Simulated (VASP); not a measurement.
# The low-index faces of Sc, part 2 of 5

Which face of Sc is cheapest, and which holds its electrons hardest?

VASP 6.6.1; PBE; plane waves and PAW (Sc_sv).

So far. Step 3 (The bulk reference, job self-consistent run, k-mesh …): The run ends at a pressure of -0.42 GPa.

## 4. Relaxing the slab, 8 atoms, face Sc(0001)

System of this step: Sc(0001). The cell holds 8 atoms: 8 Sc. Cell: a = 3.320 Å, b = 3.320 Å, c = 33.056 Å, α = 90.0°, β = 90.0°, γ = 60.0°. It derives from Sc. 8 layers of hcp Sc, cut at this functional's lattice. Vacuum lies along c.

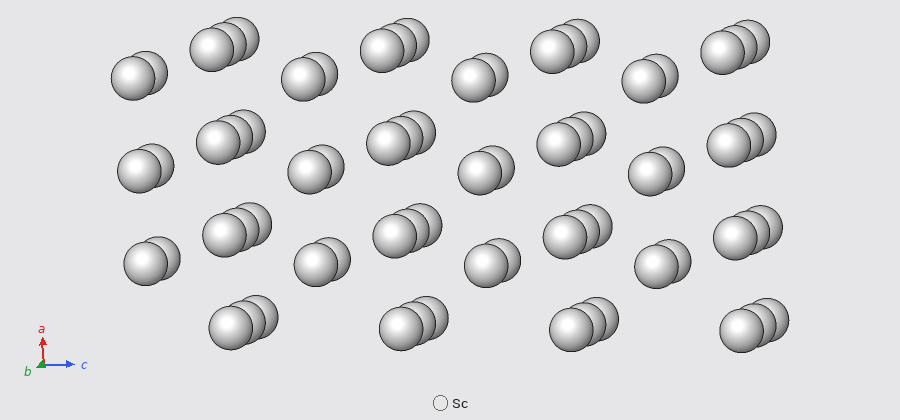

The cell of this step (scandium white). 3×2×1 cells are drawn. Some periodic images of atoms are drawn too.

All atoms relax at the fixed cell.

The input, INCAR:

```
SYSTEM = Sc
PREC = Normal
ENCUT = 320
EDIFF = 1E-05
NELM = 120
ISMEAR = 1
SIGMA = 0.15
LREAL = .FALSE.
ALGO = Fast
GGA = PE
NBANDS = 54
LASPH = .TRUE.
LORBIT = 11
LWAVE = .FALSE.
LCHARG = .FALSE.
KPAR = 4
IBRION = 2
NSW = 40
ISIF = 2
EDIFFG = -0.03
POTIM = 0.4
MAXMIX = 40
```

The input, POSCAR:

```
Sc
1.0
    3.3202087953      0.0000000000      0.0000000000
    1.6601043976      2.8753851626      0.0000000000
    0.0000000000      0.0000000000     33.0559992011
Sc
8
Direct
    0.6666666700      0.6666666700      0.2268877100
    0.0000000000      0.0000000000      0.3049197900
    0.6666666700      0.6666666700      0.3829518800
    0.0000000000      0.0000000000      0.4609839600
    0.6666666700      0.6666666700      0.5390160400
    0.0000000000      0.0000000000      0.6170481200
    0.6666666700      0.6666666700      0.6950802100
    0.0000000000      0.0000000000      0.7731122900
```

The input, KPOINTS:

```
Automatic mesh
0
Gamma
12 12 1
0 0 0
```

PAW data sets: Sc_sv (PBE family, release 64).

The run is started by

```
> mpirun -np 4 vasp_std
```

The log of the run:

```text
[banner, memory and clock lines left out]
running    4 mpi-ranks, on    1 nodes
 distrk:  each k-point on    1 cores,    4 groups
 distr:  one band on    1 cores,    1 groups

 POSCAR found type information on POSCAR Sc
 POSCAR found :  1 types and       8 ions
 LDA part: xc-table for (Slater+PW92), standard interpolation
 POSCAR, INCAR and KPOINTS ok, starting setup
 FFT: planning ... GRIDC
 FFT: planning ... GRID_SOFT
 FFT: planning ... GRID
 WAVECAR not read
 entering main loop
       N       E                     dE             d eps       ncg     rms          rms(c)
DAV:   1     0.156052816487E+04    0.15605E+04   -0.34125E+04  2564   0.110E+03
DAV:   2     0.694124997461E+02   -0.14911E+04   -0.14750E+04  2764   0.693E+02
DAV:   3    -0.490335219932E+02   -0.11845E+03   -0.11422E+03  3396   0.254E+02
DAV:   4    -0.562323897641E+02   -0.71989E+01   -0.69465E+01  3408   0.535E+01
DAV:   5    -0.565970669881E+02   -0.36468E+00   -0.35786E+00  3376   0.114E+01    0.159E+01
RMM:   6    -0.996314170708E+02   -0.43034E+02   -0.10836E+02  2630   0.478E+01    0.155E+01
RMM:   7    -0.534027241004E+02    0.46229E+02   -0.94806E+00  2201   0.304E+01    0.958E+00
RMM:   8    -0.492750368517E+02    0.41277E+01   -0.10022E+01  2490   0.159E+01    0.506E+00
RMM:   9    -0.491142049570E+02    0.16083E+00   -0.43069E+00  2498   0.102E+01    0.399E+00
RMM:  10    -0.492178567427E+02   -0.10365E+00   -0.29531E+00  2645   0.721E+00    0.458E+00
RMM:  11    -0.491706673157E+02    0.47189E-01   -0.97223E-01  2727   0.418E+00    0.460E+00
RMM:  12    -0.485589407449E+02    0.61173E+00   -0.53654E-01  2556   0.328E+00    0.207E+00
RMM:  13    -0.484684302831E+02    0.90510E-01   -0.28127E-01  2701   0.152E+00    0.954E-01
RMM:  14    -0.484506164681E+02    0.17814E-01   -0.11356E-01  2776   0.104E+00    0.282E-01
RMM:  15    -0.484558003415E+02   -0.51839E-02   -0.76766E-02  3119   0.502E-01    0.201E-01
RMM:  16    -0.484588705672E+02   -0.30702E-02   -0.32850E-02  2929   0.327E-01    0.173E-01
RMM:  17    -0.484650760792E+02   -0.62055E-02   -0.28392E-02  2704   0.412E-01    0.392E-01
RMM:  18    -0.484617341804E+02    0.33419E-02   -0.12693E-02  2652   0.254E-01    0.490E-02
RMM:  19    -0.484625538132E+02   -0.81963E-03   -0.10318E-02  2141   0.125E-01    0.405E-02
RMM:  20    -0.484629368711E+02   -0.38306E-03   -0.52814E-03  2022   0.118E-01    0.173E-02
RMM:  21    -0.484634150576E+02   -0.47819E-03   -0.46277E-03  1984   0.713E-02    0.179E-02
RMM:  22    -0.484636668246E+02   -0.25177E-03   -0.25394E-03  2003   0.587E-02    0.661E-03
RMM:  23    -0.484639411511E+02   -0.27433E-03   -0.23000E-03  1886   0.465E-02    0.788E-03
RMM:  24    -0.484641275387E+02   -0.18639E-03   -0.15305E-03  1778   0.343E-02    0.144E-02
RMM:  25    -0.484642773136E+02   -0.14977E-03   -0.13083E-03  1640   0.280E-02    0.139E-02
RMM:  26    -0.484643922045E+02   -0.11489E-03   -0.89934E-04  1577   0.269E-02    0.956E-03
RMM:  27    -0.484645131328E+02   -0.12093E-03   -0.75526E-04  1644   0.249E-02    0.278E-03
RMM:  28    -0.484645803061E+02   -0.67173E-04   -0.55086E-04  1540   0.206E-02    0.374E-03
RMM:  29    -0.484646268327E+02   -0.46527E-04   -0.44227E-04  1461   0.169E-02    0.278E-03
RMM:  30    -0.484646628669E+02   -0.36034E-04   -0.34749E-04  1218   0.148E-02    0.276E-03
RMM:  31    -0.484646948337E+02   -0.31967E-04   -0.29539E-04  1054   0.129E-02    0.325E-03
RMM:  32    -0.484647175336E+02   -0.22700E-04   -0.21958E-04   991   0.121E-02    0.312E-03
RMM:  33    -0.484647372347E+02   -0.19701E-04   -0.19211E-04   924   0.115E-02    0.605E-03
RMM:  34    -0.484647565166E+02   -0.19282E-04   -0.13700E-04  1334   0.127E-02    0.250E-03
RMM:  35    -0.484647694721E+02   -0.12956E-04   -0.11941E-04  1277   0.114E-02    0.359E-03
RMM:  36    -0.484647773434E+02   -0.78713E-05   -0.81151E-05   898   0.985E-03
   1 F= -.48464777E+02 E0= -.48457901E+02  d E =-.484648E+02
 curvature:   0.00 expect dE= 0.000E+00 dE for cont linesearch  0.000E+00
 trial: gam= 0.00000 g(F)=  0.414E-02 g(S)=  0.000E+00 ort = 0.000E+00 (trialstep = 0.100E+01)
 search vector abs. value=  0.414E-02
 bond charge predicted
       N       E                     dE             d eps       ncg     rms          rms(c)
DAV:   1    -0.484645864538E+02    0.18302E-03   -0.90439E-01  2866   0.126E+01    0.176E-01
RMM:   2    -0.484714110233E+02   -0.68246E-02   -0.43147E-02  2828   0.147E+00    0.370E-01
RMM:   3    -0.484700111643E+02    0.13999E-02   -0.80262E-03  2718   0.611E-01    0.223E-01
RMM:   4    -0.484686140952E+02    0.13971E-02   -0.12751E-03  2423   0.251E-01    0.975E-02
RMM:   5    -0.484684829881E+02    0.13111E-03   -0.67236E-04  2118   0.128E-01    0.707E-02
RMM:   6    -0.484684566022E+02    0.26386E-04   -0.54581E-04  2081   0.973E-02    0.519E-02
RMM:   7    -0.484685052978E+02   -0.48696E-04   -0.16127E-04  1950   0.485E-02    0.642E-02
RMM:   8    -0.484684222500E+02    0.83048E-04   -0.23362E-05  1434   0.407E-02    0.459E-02
RMM:   9    -0.484683912723E+02    0.30978E-04   -0.87257E-05  1878   0.406E-02    0.176E-02
RMM:  10    -0.484684024068E+02   -0.11134E-04   -0.36739E-05  1549   0.257E-02    0.139E-02
RMM:  11    -0.484684055046E+02   -0.30978E-05   -0.42888E-06  1229   0.197E-02
   2 F= -.48468406E+02 E0= -.48461992E+02  d E =-.362816E-02
[...]
3 F= -.48474694E+02 E0= -.48468158E+02  d E =-.991628E-02
[...]
4 F= -.48475072E+02 E0= -.48468500E+02  d E =-.102951E-01
[...]
5 F= -.48475070E+02 E0= -.48468497E+02  d E =-.102930E-01
[...]
6 F= -.48475578E+02 E0= -.48468942E+02  d E =-.507270E-03
 trial-energy change:   -0.000507  1 .order   -0.000451   -0.000551   -0.000351
 step:   2.6343(harm=  4.8504)  dis= 0.00517  next Energy=   -48.475672 (dE=-0.601E-03)
 bond charge predicted
       N       E                     dE             d eps       ncg     rms          rms(c)
DAV:   1    -0.484755433550E+02    0.33059E-04   -0.50755E-02  2708   0.306E+00    0.557E-02
RMM:   2    -0.484757219622E+02   -0.17861E-03   -0.20206E-03  2711   0.286E-01    0.391E-02
RMM:   3    -0.484757252329E+02   -0.32706E-05   -0.17684E-04  2272   0.100E-01    0.305E-02
RMM:   4    -0.484757316914E+02   -0.64586E-05   -0.21490E-05  1335   0.450E-02
   7 F= -.48475732E+02 E0= -.48469115E+02  d E =-.661298E-03
 curvature:  -1.19 expect dE=-0.597E-04 dE for cont linesearch -0.543E-04
 trial: gam=-0.21987 g(F)=  0.500E-04 g(S)=  0.000E+00 ort = 0.120E-03 (trialstep = 0.193E+01)
 search vector abs. value=  0.125E-04
 reached required accuracy - stopping structural energy minimisation
```

The job ended after 98 s (4 MPI ranks of AMD EPYC 9R45, shared host; peak memory 0.97 GiB; 5.8 min of CPU time).

From OUTCAR (step 4):

```text
  LATTYP: Found a hexagonal cell.
 ALAT       =     3.3202087953
 C/A-ratio  =     9.9560001311

 Subroutine GETGRP returns: Found 12 space group operations
 (whereof  6 operations were pure point group operations)

The static configuration has the point symmetry C_3v.
 The point group associated with its full space group is D_3d.

 Found     19 irreducible k-points:

   k-points           NKPTS =     19   k-points in BZ     NKDIM =     19   number of bands    NBANDS=     54

   dimension x,y,z NGX =    16 NGY =   16 NGZ =  150
   dimension x,y,z NGXF=    32 NGYF=   32 NGZF=  300

   ENCUT  =  320.0 eV  23.52 Ry    4.85 a.u.   4.84  4.84 48.21*2*pi/ulx,y,z

   NELECT =      88.0000    total number of electrons

 E-fermi :   1.1244

 k-point     1 :       0.0000    0.0000    0.0000
  band No.  band energies     occupation
    ...
     36      -2.7955      2.00000
     37      -2.1883      2.00000
     38      -1.5399      2.00000
     39      -0.9800      2.00000
     40      -0.6222      2.00000
     41       1.1719      0.49277
     42       1.1739      0.47435
     43       1.7169     -0.00000
     44       1.7177     -0.00000
     45       1.9096     -0.00000
    ...

 k-point     2 :       0.0833    0.0000    0.0000
  band No.  band energies     occupation
    ...
     36      -2.6560      2.00000
     37      -2.0543      2.00000
     38      -1.4107      2.00000
     39      -0.8523      2.00000
     40      -0.4960      2.00000
     41       1.1966      0.28107
     42       1.1994      0.26025
     43       1.5863     -0.00012
     44       1.5994     -0.00007
     45       1.8132     -0.00000
    ...

  Total       -1.3951629     -1.3951629     -0.9276205      0.0000000      0.0000000      0.0000000
  in kB       -7.0831067     -7.0831067     -4.7094393      0.0000000      0.0000000      0.0000000
  external PRESSURE =      -6.2918843 kB  Pullay stress =       0.0000000 kB

  energy-cutoff  :      320.00
  volume of cell :      315.58
      direct lattice vectors                 reciprocal lattice vectors
     3.320208795  0.000000000  0.000000000     0.301185878 -0.173889748  0.000000000
     1.660104398  2.875385163  0.000000000     0.000000000  0.347779495  0.000000000
     0.000000000  0.000000000 33.055999201     0.000000000  0.000000000  0.030251695

 POSITION                                       TOTAL-FORCE (eV/Angst)
 -----------------------------------------------------------------------------------
      3.32021      1.91692      7.53023         0.000000      0.000000      0.016690
      0.00000      0.00000     10.04619        -0.000000     -0.000000     -0.001054
      3.32021      1.91692     12.65894         0.000000      0.000000     -0.019036
      0.00000      0.00000     15.24223        -0.000000     -0.000000     -0.002371
      3.32021      1.91692     17.81377         0.000000      0.000000      0.002371
      0.00000      0.00000     20.39706        -0.000000     -0.000000      0.019036
      3.32021      1.91692     23.00981         0.000000      0.000000      0.001054
      0.00000      0.00000     25.52577        -0.000000     -0.000000     -0.016690
 -----------------------------------------------------------------------------------
    total drift:                               -0.000073     -0.000042      0.000195

  FREE ENERGIE OF THE ION-ELECTRON SYSTEM (eV)
  ---------------------------------------------------
  free  energy   TOTEN  =       -48.4757316914 eV

  energy  without entropy=      -48.4558813909  energy(sigma->0) =      -48.46911492

 total charge
# of ion       s       p       d       tot
------------------------------------------
    1        2.284   6.062   1.010   9.356
    2        2.272   6.110   0.995   9.376
    3        2.274   6.101   0.996   9.371
    4        2.275   6.103   1.002   9.380
    5        2.275   6.103   1.002   9.380
    6        2.274   6.101   0.996   9.371
    7        2.272   6.110   0.995   9.376
    8        2.284   6.062   1.010   9.356
--------------------------------------------------
tot         18.208  48.753   8.005  74.967

[... 1 part as in an earlier step ...]

[... 7 further parts left out ...]
```

CONTCAR:

```
Sc
   1.00000000000000
     3.3202087953000001    0.0000000000000000    0.0000000000000000
     1.6601043976000001    2.8753851626000002    0.0000000000000000
     0.0000000000000000    0.0000000000000000   33.0559992011000006
  Sc
     8
Direct
     0.6666666699999979    0.6666666699999979    0.2278023060565290
     0.0000000000000000    0.0000000000000000    0.3039143996845919
     0.6666666699999979    0.6666666699999979    0.3829544582594808
     0.0000000000000000    0.0000000000000000    0.4611031756137343
     0.6666666699999979    0.6666666699999979    0.5388968243862658
     0.0000000000000000    0.0000000000000000    0.6170455417405192
     0.6666666699999979    0.6666666699999979    0.6960856003154081
     0.0000000000000000    0.0000000000000000    0.7721976939434709
```

The run keeps the 12 symmetry operations of its start, so it cannot find a distortion of lower symmetry.

Relaxation path:

| step | energy less that of the first step (eV) | largest force (eV/Å) |
| --- | --- | --- |
| 1 | 0.0000 | 0.1794 |
| 2 | -0.0036 | 0.1377 |
| 3 | -0.0099 | 0.0528 |
| 4 | -0.0103 | 0.0554 |
| 5 | -0.0103 | 0.0513 |
| 6 | -0.0108 | 0.0334 |
| 7 | -0.0110 | 0.0190 |

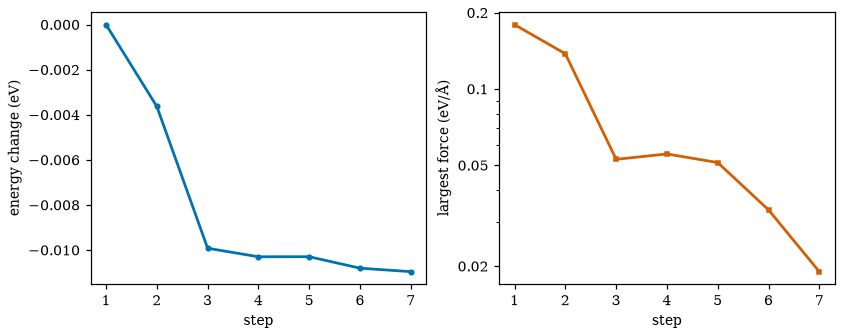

Energy and largest force along the relaxation.

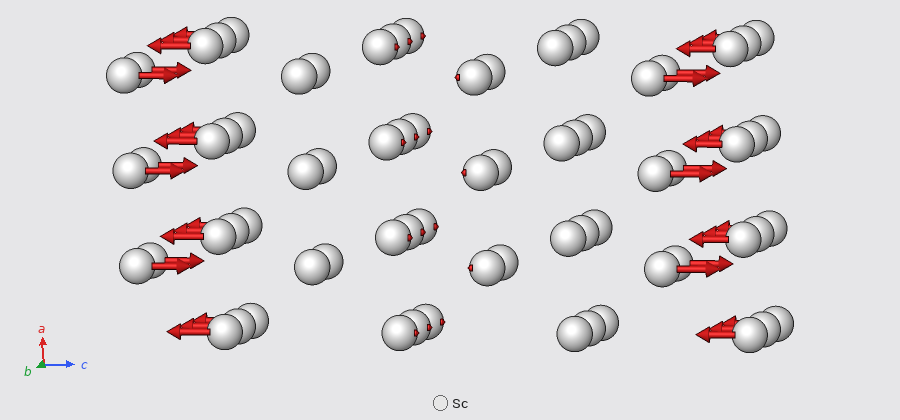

Displacements in the relaxation, exaggerated; the longest in the cell stands for 0.03 Å. 3×2×1 cells are drawn. Some periodic images of atoms are drawn too.

The atoms that moved most (Å):

| atom | dx | dy | dz | length |
| --- | --- | --- | --- | --- |
| Sc2 | 0.000 | 0.000 | -0.033 | 0.033 |
| Sc7 | 0.000 | 0.000 | 0.033 | 0.033 |
| Sc1 | 0.000 | 0.000 | 0.030 | 0.030 |
| Sc8 | 0.000 | 0.000 | -0.030 | 0.030 |

The relaxed structure:

```xyz
8
Lattice="3.3202 0.0000 0.0000 1.6601 2.8754 0.0000 0.0000 0.0000 33.0560" Properties=species:S:1:pos:R:3
Sc    3.3202    1.9169    7.5302
Sc    0.0000    0.0000   10.0462
Sc    3.3202    1.9169   12.6589
Sc    0.0000    0.0000   15.2422
Sc    3.3202    1.9169   17.8138
Sc    0.0000    0.0000   20.3971
Sc    3.3202    1.9169   23.0098
Sc    0.0000    0.0000   25.5258
```

This step gave:

```
electronic cycles       : 74
electrons               : 88
free energy (TOTEN)     : -48.48 eV
energy at zero smearing : -48.47 eV
Fermi energy            : 1.124 eV
```

The run ended after 7 ionic steps, 0.011 eV below its first step, once the forces on the free atoms met EDIFFG = -0.03.

(Part 2 of 5 ends here.)

[Lines on the potential files, build, host, timing and source positions are cut from VASP's logs without a mark.]

[Logs are printed without paths, hosts, clocks, repeated set-up lines and the standing remarks that a program may print on its own settings, such as how far it seeks lower states.]

[Hosts, paths, dates, database ids (printed as entryN), source tags and the programs' standing remarks are cut or masked in the printed files.]

[Runs that stopped without an error message from VASP are left out.]

[In band tables of VASP the shares of atoms and orbitals are scaled to a sum of 1 inside the atoms' spheres.]
